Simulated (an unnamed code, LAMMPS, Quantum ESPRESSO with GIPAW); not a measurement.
# From local structure to NMR parameters in Si5B4Li4O18

The model is a borosilicate glass of 31 atoms, Si5B4Li4O18, relaxed by DFT.

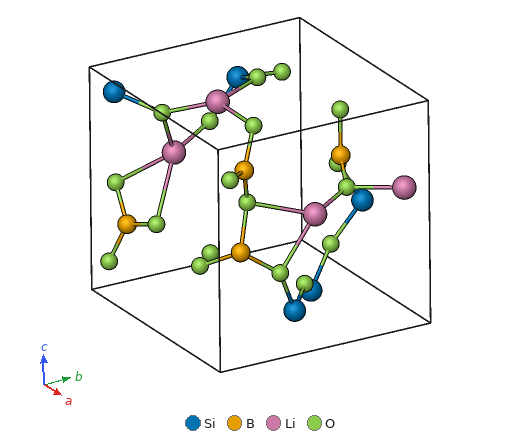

The relaxed model (silicon blue, boron orange, lithium pink, oxygen green). Bonds to atoms that aren't drawn are left out.

| atom | surroundings | further | mean bond (Å) | bridge angle (°) |
| --- | --- | --- | --- | --- |
| Si1 | Q3 | next 3 Si | 1.645 | 143 |
| Si2 | Q3 | next 2 B, 1 Si | 1.636 | 147 |
| Si3 | Q4 | next 1 B, 3 Si | 1.627 | 141 |
| Si4 | Q4 | next 2 B, 2 Si | 1.635 | 142 |
| Si5 | Q4 | next 3 B, 1 Si | 1.637 | 138 |
| B6 | B[3] | next 2 Si | 1.379 | 137 |
| B7 | B[4] | next 2 B, 2 Si | 1.488 | 136 |
| B8 | B[3] | next 1 B, 2 Si | 1.375 | 134 |
| B9 | B[3] | next 1 B, 2 Si | 1.382 | 136 |

**Question.** What NMR parameters does DFT with PBE give for these sites (GIPAW shieldings, PAW field gradients)?

Shifts follow from reference lines fitted to measured solids with this functional and these files. 11B: δ = (94.1 − σ) / 0.982, zero at BF3·OEt2, fitted to 4 measured sites in BN, Ca(BH4)2, CaB2Si2O8 and Na2Al2B2O7, with a scatter of 0.19 ppm (standard error over the points kept); 29Si: δ = (307.6 − σ) / 1.246, zero at TMS, fitted to 11 measured sites in Al2Si2O5(OH)4, Al2SiO5, BaSiO3, Li2Si2O5, LiAlSi2O6, Mg3Si4O10(OH)2, Na2Si2O5, SiO2 and SrLi2SiO4 and others, with a scatter of 1.4 ppm (standard error over the points kept). Those crystals were relaxed in atoms and cell by the unnamed code on the PAW set used for this model (soft_1). The σ that goes into the lines is σ_iso plus the shape term of a spherical sample, 6.8 ppm here. NaBH4 (an ordered model of a disordered phase, 8 ppm off the line) was left out of the boron fit. The silicon line rests on four-coordinate oxides alone.

σ_iso holds no macroscopic shape term. C_Q is for 11B.

| atom | σ_iso (ppm) | span (ppm) | δ_iso (ppm) | C_Q (MHz) | η_Q |
| --- | --- | --- | --- | --- | --- |
| Si1 | 418.6 | 123.7 | -94.6 | - | - |
| Si2 | 427.2 | 133.2 | -101.5 | - | - |
| Si3 | 431.2 | 31.9 | -104.7 | - | - |
| Si4 | 431.3 | 52.2 | -104.8 | - | - |
| Si5 | 427.0 | 43.8 | -101.3 | - | - |
| B6 | 73.4 | 60.7 | 14.2 | 2.46 | 0.55 |
| B7 | 89.0 | 10.2 | -1.8 | 0.36 | 0.98 |
| B8 | 73.0 | 11.2 | 14.5 | 2.54 | 0.16 |
| B9 | 74.2 | 22.2 | 13.4 | 2.42 | 0.30 |

Higher coordination shields B: the mean shift drops by 16 ppm for each further neighbour, judged on single atoms in some classes. Planar BO3 has the far larger coupling (P_Q 2.5 against 0.4 MHz), which broadens its line and pulls it towards the narrow BO4 line, the more so the weaker the magnet. The mean 29Si shift falls with the number of bridging anions, by 6 ppm per bridge from Q3 to Q4, the order on which Qn assignments rest, though the sites also differ in their next neighbours, which move the shift too. A cell this small, quenched at 20 K/ps, samples local units but gives no reliable shares of them. Strain and the lack of motion tend to raise the couplings of tetrahedral and modifier sites above measured ones. The k mesh (2×2×2, shifted) is coarse and was not converged for this cell.

Wall times in the study that this comes from, which may hold more runs than are used here (PBE, Li4Si5B4O18, 31 atoms, k-mesh 2×2×2), on shared hosts:

| program | run | cutoff | hardware | wall time |
| --- | --- | --- | --- | --- |
| unnamed code | SCF and fields at the nuclei | 420 eV | 4 threads of Arm Neoverse V1 | 9.9 s |

Each time is that of one step. Some steps read the files of earlier runs, which need not all be listed here.

[Hosts, paths, dates, database ids (printed as entryN), source tags and the programs' standing remarks are cut or masked in the printed files.]

[Where a shifted k mesh is named, it is that of the shielding runs; field gradients and relaxations by the unnamed code can have run on the unshifted mesh.]

[This study's Quantum ESPRESSO runs used a patched development version (8.0dev).]
